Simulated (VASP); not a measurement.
# Os(101̄0), layer by layer

A slab of 12 layers with Os(101̄0) faces, relaxed. Calculated in VASP with the PBEsol functional (a plane-wave cutoff of 320 eV and 11 × 7 × 1 k-points). The curves give the density of states an atom of a layer. Energies come in steps of 0.2 eV.

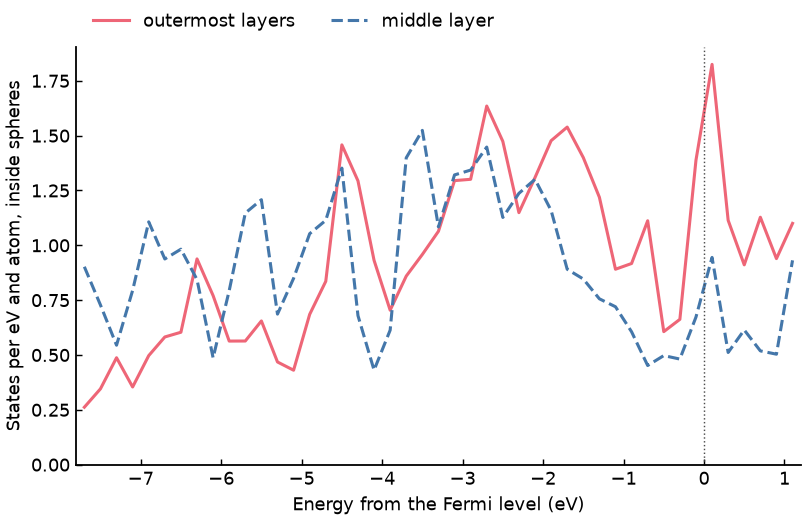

On average between −2 and 0 eV the outermost layers have 1.1 states per eV and atom, the middle layer 0.71. Between 0 and 1 eV the outermost layers have 1.2 states per eV and atom on average, the middle layer 0.62. Spin–orbit coupling is left out.

The run (VASP, SCF, PBEsol, Os, 12 atoms, k-mesh 11×7×1, cutoff 320 eV) took 55 s on 4 MPI ranks of Intel Xeon 6975P-C (Granite Rapids), shared host.
